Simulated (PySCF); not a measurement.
## Run report: C2H8AlN, NMR shielding calculation

C2H8AlN, SMILES C[NH][AlH][CH3], computed with GIAO PBE0/pcSseg-1 NMR shielding, non-relativistic, gas phase (PySCF 2.14.0).

The geometry comes from this level: GFN2-xTB. Figures and captions count atoms from 1; the log counts them from 0 in places.

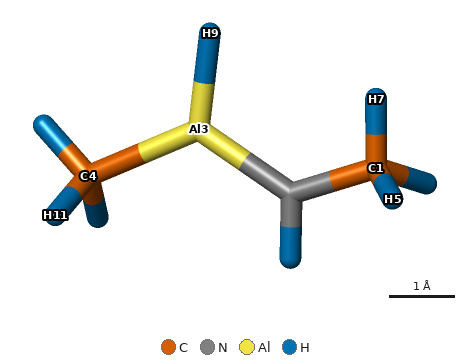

The input geometry (stick view, seen at a tilt; atoms are numbered from 1 in the order of the input). Sticks mark near contacts. Bond lengths as drawn: Al–C 1.99 Å, Al–H 1.54 Å, Al–N 1.79 Å, C–H 1.09 to 1.10 Å, C–N 1.46 Å and H–N 1.02 Å.

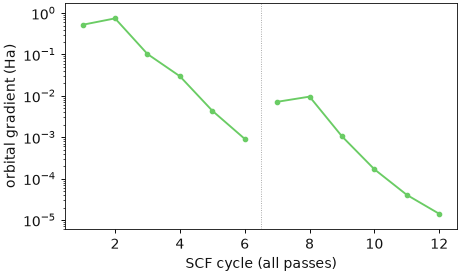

Convergence of the self-consistent field: orbital gradient against the SCF cycle. The dotted line marks the change from a coarse to the final integration grid. The first 6 cycles use a coarse grid, the final grid takes over at cycle 7, and the field converges after 12 cycles in all.

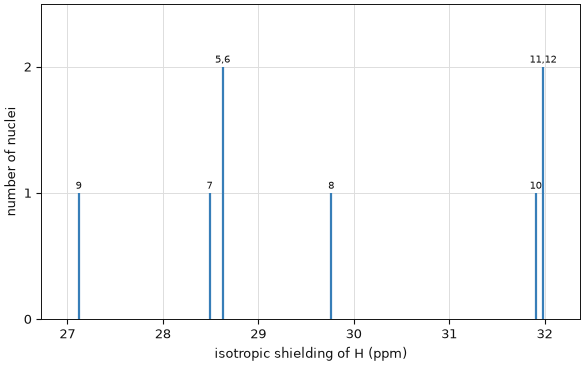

Isotropic shieldings of the hydrogen nuclei in this fixed geometry, labelled by atom number; shielding grows to the right, so chemical shift grows to the left. The least shielded is H9 (27.1 ppm), the most shielded H12 (32.0 ppm).

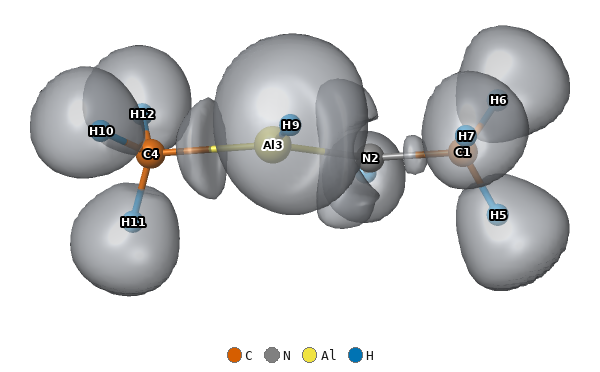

Isosurface of the electron localisation function at 0.85 (grey), seen from the side. Only the valence region is drawn (cores and ρ < 0.01 e/Å³ removed). Values along the shortest contacts: C–N (1.46 Å): the ELF peaks at about 0.95 between the atoms (localised, shared-pair bonding). Al–N (1.79 Å): the ELF peaks at about 0.90 in the valence shell of N, 0.7 Å from its nucleus, and is about 0.65 at the midpoint.

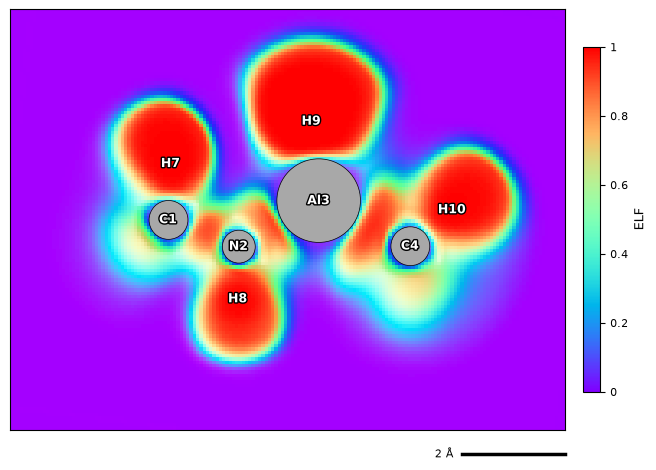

ELF on the plane of atoms N2, Al3 and C4. Grey discs, where drawn, cover atomic cores. Atoms in the plane: C, N, Al and H. Al–N (1.79 Å): the ELF peaks at about 0.90 in the valence shell of N, 0.7 Å from its nucleus, and is about 0.65 at the midpoint. C–Al (1.99 Å): the ELF peaks at about 0.95 between the atoms, which marks a shared but strongly polarised pair. C–H (1.09 Å): the ELF climbs to about 1 towards the hydrogen (a covalent bond by its length).

The input and output of the run follow.

## Input
```
{"job": {"kind": "nmr", "xc": "PBE0", "basis": "pcSseg-1"}, "charge": 0, "multiplicity": 1}
C      2.269566    -0.065064     0.262602
N      0.851407    -0.069879     0.607952
Al    -0.572853     0.094514    -0.460021
C     -2.448350     0.040717     0.192470
H      2.798064     0.768478     0.737186
H      2.759399    -0.997717     0.561768
H      2.360703     0.041073    -0.818710
H      0.740230    -0.176994     1.612816
H     -0.243215     0.280183    -1.955124
H     -3.171534    -0.040131    -0.625446
H     -2.719073     0.935051     0.763788
H     -2.623145    -0.810917     0.859410
```

The first line tells a small driver script what to run in PySCF; the rest is the geometry in Å.

Run as:
```bash
OMP_NUM_THREADS=1 python <driver script> task.json out
```

## Log
```
coarse grid: 9824 points
cycle   1  E = -377.8376665533  dE =  1.339e-03  |g| = 5.214e-01  |ddm| = 2.879e+00
cycle   2  E = -377.7712738874  dE =  6.639e-02  |g| = 7.438e-01  |ddm| = 9.057e-01
cycle   3  E = -377.9026156643  dE = -1.313e-01  |g| = 1.025e-01  |ddm| = 5.694e-01
cycle   4  E = -377.9048945934  dE = -2.279e-03  |g| = 2.975e-02  |ddm| = 8.901e-02
cycle   5  E = -377.9051083583  dE = -2.138e-04  |g| = 4.369e-03  |ddm| = 2.466e-02
cycle   6  E = -377.9051134543  dE = -5.096e-06  |g| = 9.141e-04  |ddm| = 5.303e-03
final grid: 88280 points
cycle   7  E = -377.9252501550  dE = -1.482e-05  |g| = 7.178e-03  |ddm| = 1.520e-02
cycle   8  E = -377.9252409103  dE =  9.245e-06  |g| = 9.578e-03  |ddm| = 1.183e-02
cycle   9  E = -377.9252627267  dE = -2.182e-05  |g| = 1.051e-03  |ddm| = 6.798e-03
cycle  10  E = -377.9252629625  dE = -2.357e-07  |g| = 1.683e-04  |ddm| = 7.368e-04
cycle  11  E = -377.9252629685  dE = -5.989e-09  |g| = 4.054e-05  |ddm| = 1.559e-04
cycle  12  E = -377.9252629688  dE = -3.292e-10  |g| = 1.414e-05  |ddm| = 3.857e-05
converged SCF energy = -377.9252629688

GIAO shielding tensors (ppm)
atom      isotropic    diamagn.    paramagn.     s11        s22        s33       span
  0 C      151.033     240.755     -89.722    124.946    143.984    184.169     59.223
  1 N      193.801     322.864    -129.063    124.988    225.827    230.588    105.600
  2 Al     342.255     798.508    -456.253    296.670    344.798    385.297     88.627
  3 C      198.572     252.107     -53.535    195.470    199.496    200.751      5.281
  4 H       28.625      27.439       1.186     23.476     26.731     35.670     12.194
  5 H       28.626      27.470       1.156     23.486     26.753     35.638     12.152
  6 H       28.489      28.735      -0.246     24.679     27.429     33.359      8.680
  7 H       29.763      33.606      -3.842     22.483     29.850     36.957     14.474
  8 H       27.117      30.731      -3.614     23.908     25.494     31.951      8.043
  9 H       31.907      29.568       2.339     27.816     28.367     39.537     11.721
 10 H       31.975      30.350       1.625     27.488     29.167     39.270     11.782
 11 H       31.993      30.692       1.301     27.362     29.474     39.143     11.781
```

## Summary

```csv
quantity,value
outcome,converged
total energy,−377.925263 hartree
HOMO,−6.65 eV
LUMO,−0.22 eV
dipole moment,1.26 D
"isotropic shielding, C",151.0 to 198.6 ppm
"isotropic shielding, N",193.8 ppm
"isotropic shielding, Al",342.3 ppm
"isotropic shielding, H",27.1 to 32.0 ppm
hardware,"1 CPU thread, shared host"
wall time,12 s
peak memory,0.5 GiB
```

Hardware used: one thread of Arm Neoverse V1. The machine was shared with other jobs.
